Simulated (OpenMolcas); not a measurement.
**Single-point calculation of AlNH$_{3}$OF (part 1 of 2)**

System: AlNH$_{3}$OF, SMILES [NH2][Al]([OH])[F].
Method: CASPT2/cc-pVDZ (OpenMolcas 26.06).

A bond length was changed on purpose from its optimised value.

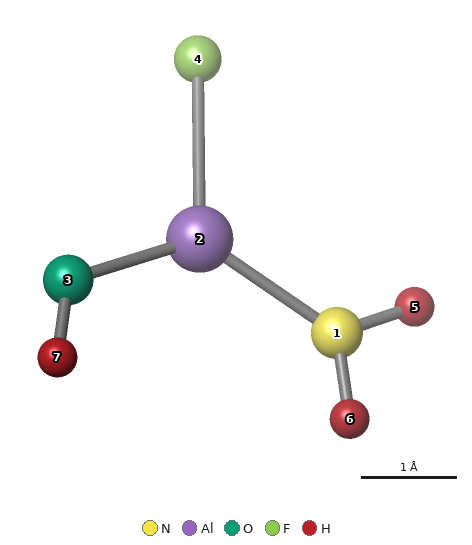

The input geometry (ball-and-stick view, seen at a tilt; atoms are numbered from 1 in the order of the input). Sticks mark near contacts. Bond lengths as drawn: Al–F 2.14 Å, Al–N 1.76 Å, Al–O 1.69 Å, H–N 1.01 Å and H–O 0.95 Å.

**Input file**
```
* AlFH3NO CASPT2

&GATEWAY
  BasLib=$CurrDir
  Coord=input.xyz
  Basis=cc-pVDZ
  Group=NoSym

&SEWARD

&RASSCF
  FileOrb=$CurrDir/step2.RasOrb
  Spin=1
  Nactel=8 0 0
  Inactive=16
  Ras2=7
  OrbListing=Nothing
  OrbAppear=Compact

&CASPT2
  IPEA=0.25
  Imaginary=0.1
  Frozen=8
```

**File input.xyz**
```
7

N     -0.230108     1.284432    -0.529210
Al     0.206392    -0.272368     0.153390
O      1.708092    -0.646568     0.820590
F     -1.265600    -1.822100     0.146500
H     -1.133508     1.487832    -0.923510
H      0.369292     2.089932    -0.585110
H      2.444892    -0.043368     0.881090
```

Launched with:
```bash
export MOLCAS_MEM=1860
pymolcas step3.input > step3.log
```

**Output**
```
--- Start Module: gateway ---

                                              &GATEWAY

                       available to each process: 1.9 GB of memory, 1 thread

 Basis Set     1 Label: N.CC-PVDZ
 Basis set is read from library:.
 basistype.tbl is not found

 Basis Set     2 Label: AL.CC-PVDZ
 Basis set is read from library:.
 basistype.tbl is not found

 Basis Set     3 Label: O.CC-PVDZ
 Basis set is read from library:.
 basistype.tbl is not found

 Basis Set     4 Label: F.CC-PVDZ
 Basis set is read from library:.
 basistype.tbl is not found

 Basis Set     5 Label: H.CC-PVDZ
 Basis set is read from library:.
 basistype.tbl is not found

++    Symmetry information:
      ---------------------

                    Character Table for C1

                             E
                    a        1  x, y, xy, Rz, z, xz, Ry, yz, Rx, I
--

++    Basis set information:
      ----------------------

      Basis set label: N.CC-PVDZ.........

      Electronic valence basis set:
      ------------------
      Associated Effective Charge   7.000000 au
      Associated Actual Charge      7.000000 au
      Nuclear Model: Point charge

      Shell  nPrim  nBasis  Cartesian Spherical Contaminant
         s       9       3        X
         p       4       2        X
         d       1       1                 X

      Basis set label: AL.CC-PVDZ.........

      Electronic valence basis set:
      ------------------
      Associated Effective Charge  13.000000 au
      Associated Actual Charge     13.000000 au
      Nuclear Model: Point charge

      Shell  nPrim  nBasis  Cartesian Spherical Contaminant
         s      12       4        X
         p       8       3        X
         d       1       1                 X

      Basis set label: O.CC-PVDZ.........

      Electronic valence basis set:
      ------------------
      Associated Effective Charge   8.000000 au
      Associated Actual Charge      8.000000 au
      Nuclear Model: Point charge

      Shell  nPrim  nBasis  Cartesian Spherical Contaminant
         s       9       3        X
         p       4       2        X
         d       1       1                 X

      Basis set label: F.CC-PVDZ.........

      Electronic valence basis set:
      ------------------
      Associated Effective Charge   9.000000 au
      Associated Actual Charge      9.000000 au
      Nuclear Model: Point charge

      Shell  nPrim  nBasis  Cartesian Spherical Contaminant
         s       9       3        X
         p       4       2        X
         d       1       1                 X

      Basis set label: H.CC-PVDZ.........

      Electronic valence basis set:
      ------------------
      Associated Effective Charge   1.000000 au
      Associated Actual Charge      1.000000 au
      Nuclear Model: Point charge

      Shell  nPrim  nBasis  Cartesian Spherical Contaminant
         s       4       2        X
         p       1       1        X
--

++    Molecular structure info:
      -------------------------

                    ************************************************
                    **** Cartesian Coordinates / bohr, angstrom ****
                    ************************************************

     Center  Label                x              y              z                     x              y              z
        1      N1              -0.434841       2.427225      -1.000062             -0.230108       1.284432      -0.529210
        2      AL2              0.390024      -0.514701       0.289865              0.206392      -0.272368       0.153390
        3      O3               3.227826      -1.221836       1.550690              1.708092      -0.646568       0.820590
        4      F4              -2.391637      -3.443270       0.276845             -1.265600      -1.822100       0.146500
        5      H5              -2.142020       2.811595      -1.745181             -1.133508       1.487832      -0.923510
        6      H6               0.697861       3.949399      -1.105698              0.369292       2.089932      -0.585110
        7      H7               4.620176      -0.081954       1.665019              2.444892      -0.043368       0.881090

                    ***************************************
                    *    InterNuclear Distances / bohr    *
                    ***************************************

               1 N1            2 AL2           3 O3            4 F4            5 H5            6 H6
    1 N1       0.000000
    2 AL2      3.316510        0.000000
    3 O3       5.765164        3.184783        0.000000
    4 F4       6.318406        4.039100        6.175421        0.000000
    5 H5       1.901947        4.649398        7.481082        6.578315        0.000000
    6 H6       1.900312        4.687275        6.340252        8.130681        3.125453        0.000000
    7 H7       6.241140        4.469061        1.803065        7.898798        8.107366        6.270027

               7 H7
    7 H7       0.000000

                    *******************************************
                    *    InterNuclear Distances / angstrom    *
                    *******************************************

               1 N1            2 AL2           3 O3            4 F4            5 H5            6 H6
    1 N1       0.000000
    2 AL2      1.755022        0.000000
    3 O3       3.050793        1.685314        0.000000
    4 F4       3.343556        2.137400        3.267892        0.000000
    5 H5       1.006467        2.460356        3.958818        3.481095        0.000000
    6 H6       1.005602        2.480399        3.355117        4.302571        1.653919        0.000000
    7 H7       3.302669        2.364925        0.954141        4.179864        4.290233        3.317955

               7 H7
    7 H7       0.000000

                    **************************************
                    *    Valence Bond Angles / degree    *
                    **************************************
                          Atom centers                 Phi
                      5 H5       1 N1       6 H6       110.57
--

            Nuclear Potential Energy            148.35346213 au

--- Stop Module: gateway /rc=_RC_ALL_IS_WELL_ ---

--- Start Module: seward ---

                                              &SEWARD

                       available to each process: 1.9 GB of memory, 1 thread

               SEWARD will generate:
                  Multipole Moment integrals up to order  2
                  Kinetic Energy integrals
                  Nuclear Attraction integrals (point charge)
                  One-Electron Hamiltonian integrals
                  Velocity integrals
                  Orbital angular momentum around (  0.1750  -0.7358   0.2871 )
                  Velocity quadrupole around (  0.1750  -0.7358   0.2871 )
                  Two-Electron Repulsion integrals

                   Integrals are discarded if absolute value <: 1.00E-14
                   Integral cutoff threshold is set to       <: 1.00E-16

            Nuclear Potential Energy            148.35346213 au

      Basis set specifications :
      Symmetry species         a
      Basis functions           75

--- Stop Module: seward /rc=_RC_ALL_IS_WELL_ ---
--- Module seward spent 3 seconds ---

--- Start Module: rasscf ---

                                              &RASSCF

                       available to each process: 1.9 GB of memory, 1 thread

      Header of the ONEINT file:
      --------------------------

      OrdInt status: non-squared

      Cartesian coordinates in angstrom:
      -----------------------------------------------------
      No.  Label        X            Y            Z
      -----------------------------------------------------
       1   N1        -0.23010800   1.28443200  -0.52921000
       2   AL2        0.20639200  -0.27236800   0.15339000
       3   O3         1.70809200  -0.64656800   0.82059000
       4   F4        -1.26560000  -1.82210000   0.14650000
       5   H5        -1.13350800   1.48783200  -0.92351000
       6   H6         0.36929200   2.08993200  -0.58511000
       7   H7         2.44489200  -0.04336800   0.88109000
      -----------------------------------------------------
      Nuclear repulsion energy =  148.35346213

++    Wave function specifications:
      -----------------------------

      Number of closed shell electrons          32
      Number of electrons in active shells       8
      Max number of holes in RAS1 space          0
      Max nr of electrons in RAS3 space          0
      Number of inactive orbitals               16
      Number of active orbitals                  7
      Number of secondary orbitals              52
      Spin quantum number                      0.0
      State symmetry                             1
--

++    Orbital specifications:
      -----------------------

      Symmetry species                           1
                                                 a
      Frozen orbitals                            0
      Inactive orbitals                         16
      Active orbitals                            7
      RAS1 orbitals                              0
      RAS2 orbitals                              7
      RAS3 orbitals                              0
      Secondary orbitals                        52
      Deleted orbitals                           0
      Number of basis functions                 75
--

++    CI expansion specifications:
      ----------------------------

      Number of CSFs                           490
      Number of spin combinations              630
      Number of determinants                  1225
      Number of root(s) required                 1
      Root chosen for geometry opt.              1
      CI root used                               1

      highest root included in the CI            1
      max. size of the explicit Hamiltonian    200
--

++    Optimization specifications:
      ----------------------------

      RASSCF algorithm: Conventional
      Maximum number of macro iterations       200
      Maximum number of SX iterations          100
      Threshold for RASSCF energy            1.000E-08
      Threshold for max MO rotation          1.000E-01
      Threshold for max BLB element          1.000E-04
      Level shift parameter                  5.000E-01
      Make Quasi-Newton update
--

      The MO-coefficients are taken from the file:
      step2.RasOrb
      Title: RASSCF average (pseudo-natural) orbitals

      Total molecular charge    0.00

      ************************************************************************************************************************
      *                                            Wave function control section                                             *
      ************************************************************************************************************************

                                         RASSCF iterations: Energy and convergence statistics
                                         ----------------------------------------------------
```

Time and hardware: the OpenMolcas run behind this (7 atoms in its input) needed 10 s of wall time on one thread of Intel Xeon Platinum 8259CL (Skylake/Cascade Lake). The host was shared, so the time is rough.
